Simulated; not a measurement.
# Electrostatic potential of a monolayer of Zr₂CCl₂ MXene

A monolayer of Zr₂CCl₂ MXene between vacuum on both sides (PBE, 12 × 12 k-points in the plane). The curve is the electrostatic potential energy of an electron, averaged over planes parallel to the surface; zero is the Fermi level.

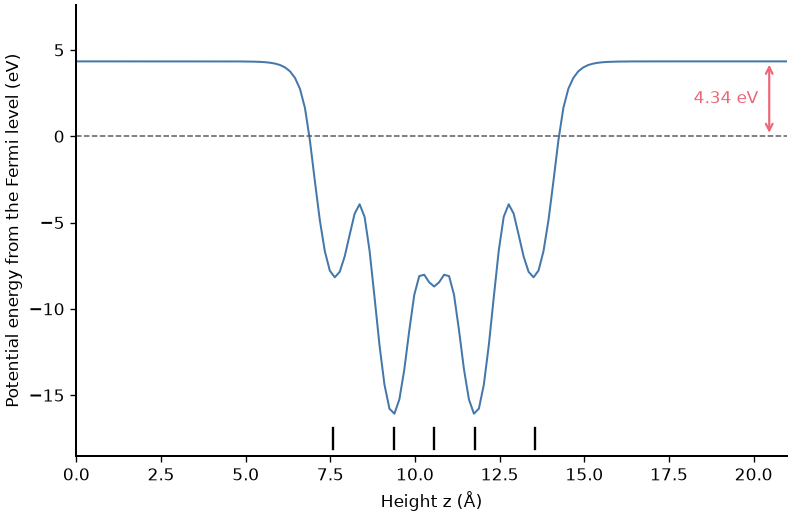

Away from the layers the potential is flat, and its height above the Fermi level is the work function: 4.34 eV on both faces. The ticks at the foot mark the five atomic layers, 6.0 Å from the first to the last. Near the atoms the curve depends on how their cores are smoothed; only its flat parts count here. The sheet is a model: the run doesn't tell whether it can be made.

Unless a measurement is named, the values are calculated.

Measured cost: 12 s on 4 threads of Arm Neoverse V2, shared host (cell relaxation, PBE, Zr2CCl2, 5 atoms, k-mesh 12×12×1, cutoff 420 eV).
